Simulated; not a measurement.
# HfTe₂: zone-centre modes as displacements

A single layer of HfTe₂ with a hexagonal cell, 3.7 Å from its lowest to its highest nuclei; a = 3.802 Å in the plane. Drawn are two of the zone-centre modes. The arrows give direction and relative size of each atom's displacement. Modes computed with LDA by linear response (a plane-wave cutoff of 420 eV and 12 × 12 × 1 k-points).

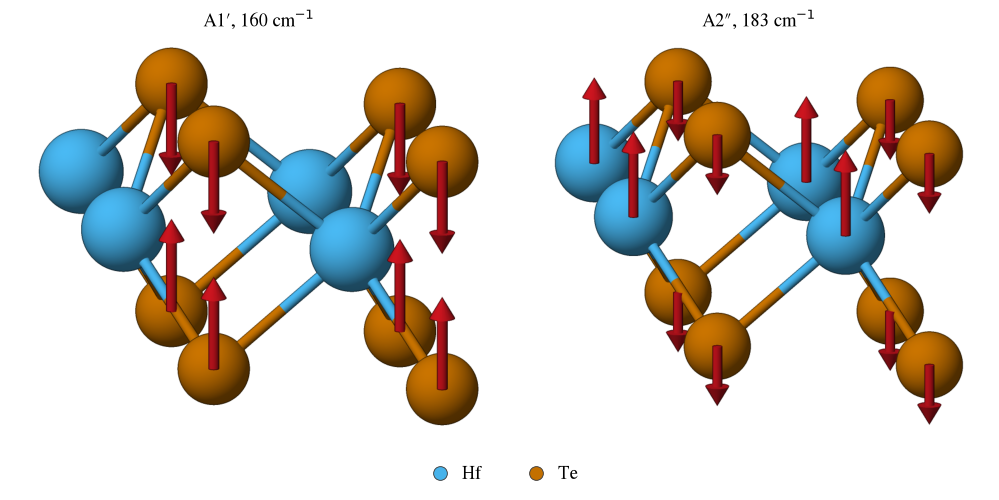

- The A1′ mode at 160 cm⁻¹: only Te atoms move.
- The A2″ mode at 183 cm⁻¹: Hf has 59 % of the kinetic energy.

Measured cost: 2 min on 4 threads of Arm Neoverse V2, shared host (DFPT phonons, LDA, HfTe2, 3 atoms, k-mesh 12×12×1, cutoff 420 eV).
